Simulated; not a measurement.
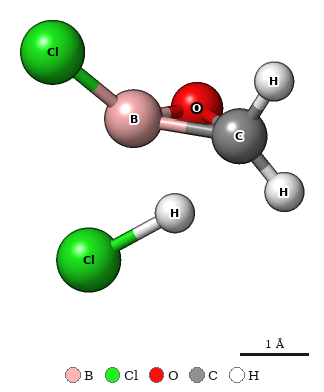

Starting structure of CH3BCl2O. The picture is a ball-and-stick view, seen face on.

The reaction that was planned forms Cl2–H5, B1–C4 and breaks B1–Cl2, C4–H5 (atoms numbered from 1 in input order).

Method: RKS PBE0-D4/def2-SVP.

Input file:
```yaml
crystal:
  periodic: [false, false, false]
  atoms:
    - {symbol: B, position_ang: [-0.127800, -0.665700, 0.500600]}
    - {symbol: Cl, position_ang: [1.410900, -1.408000, -0.912800]}
    - {symbol: O, position_ang: [-1.266200, -0.346400, -0.113700]}
    - {symbol: C, position_ang: [-0.359100, 0.789900, -0.200100]}
    - {symbol: H, position_ang: [0.969400, 0.071100, -0.594400]}
    - {symbol: Cl, position_ang: [0.333200, -1.161700, 2.078700]}
    - {symbol: H, position_ang: [-0.638500, 1.592600, 0.475000]}
    - {symbol: H, position_ang: [-0.321900, 1.128200, -1.233200]}
basis:
  gaussian: {orbitals: def2-SVP}
hamiltonian: {xc: pbe0, dispersion: d4}
relax: {f_tol: 0.04, max_steps: 150, escape_saddle: false, constraints: [{distance: [1, 4]}, {distance: [0, 3]}, {distance: [0, 1]}, {distance: [3, 4]}]}
```

Command:
```bash
dft run in.yaml --threads 4 --pin off --events-out ev --progress --plain --max-ram 9574MiB
```

Predict the outcome.

Over 4 geometry steps the energy falls by 3.33 kcal/mol. Largest force component left free by the constraints: 0.55 eV/Å at the start, 0.037 eV/Å at the end. The atom that moves furthest after the best rigid fit is H5 (0.17 Å). By element the largest moves are H 0.17 Å, C 0.07 Å, Cl 0.06 Å, B 0.06 Å, O 0.04 Å. Some distances before and after: B1–H5 1.716 → 1.507 Å, B1–Cl6 1.717 → 1.743 Å, B1–O3 1.332 → 1.348 Å, O3–C4 1.457 → 1.441 Å. Among the angles between lasting bonds that change: O3–B1–Cl6 136.2° → 131.5°, O3–C4–H8 108.7° → 112.9°, B1–C4–H8 132.9° → 129.0°.

Final geometry:

```xyz
8

B    -0.0924   -0.6432    0.4621
Cl    1.4369   -1.3794   -0.9646
O    -1.2892   -0.3397   -0.0795
C    -0.4178    0.7978   -0.2314
H     0.9153    0.0142   -0.4451
Cl    0.3492   -1.1719    2.0637
H    -0.6073    1.6175    0.4731
H    -0.2948    1.1046   -1.2783
```

The end point in the same view:

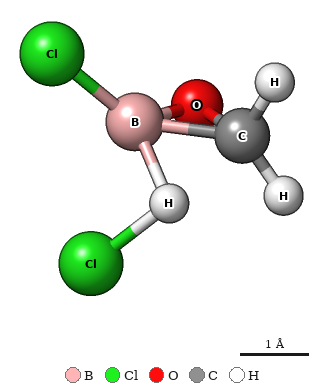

Time and hardware: the PBE0-D4/def2-SVP run behind this (8 atoms in its input) took 8 s on 4 threads of Arm Neoverse V2. The host was shared with other jobs. The program was a development build.
